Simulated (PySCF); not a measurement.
```tsv
atom	x (Å)	y (Å)	z (Å)
C	3.3006	1.2023	-0.7770
O	2.0114	0.6340	-0.5744
C	1.9173	-0.3517	0.3199
O	2.8645	-0.7614	0.9472
Si	0.1464	-1.0407	0.4806
N	-0.6262	-1.0617	-1.0414
C	-2.0543	-0.8027	-1.0736
Si	-2.5168	0.1167	0.5326
O	-3.0916	1.6243	0.3506
N	-0.9453	0.0613	1.2462
H	3.9969	0.4385	-1.1298
H	3.1811	1.9852	-1.5214
H	3.6828	1.6148	0.1587
H	0.2360	-2.2983	1.2402
H	-0.2924	-1.6087	-1.8193
H	-2.2938	-0.2205	-1.9686
H	-2.6148	-1.7404	-1.1539
H	-3.5748	-0.5180	1.3042
H	-2.5704	2.2929	-0.0894
H	-0.7619	0.4446	2.1557
```

Geometry: GFN2-xTB.

Theory: PySCF, PBE0/pcSseg-1, SCF density, gas phase, non-relativistic.

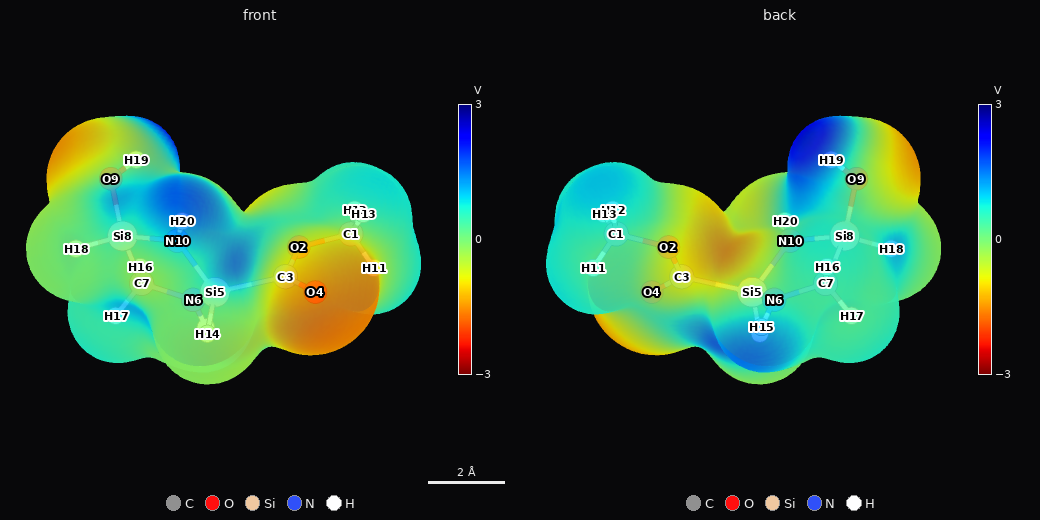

C$_{3}$H$_{10}$N$_{2}$O$_{3}$Si$_{2}$. The electrostatic potential painted on the density surface at 0.002 e/bohr³, seen from the front and from behind; the colour scale runs from red (negative) to blue (positive).

> Describe the electrostatic potential map.

The most negative region (about −1.8 V) lies over O4, the most positive (about +2.4 V) over H19. O4 is a likely acceptor of a hydrogen bond.

Time and hardware: the PBE0/pcSseg-1 NMR shielding run behind this (20 atoms in its input) took 1.9 min of wall time on one thread of Arm Neoverse N1, with a peak memory of 1 GiB. The host was shared, so the time is rough.
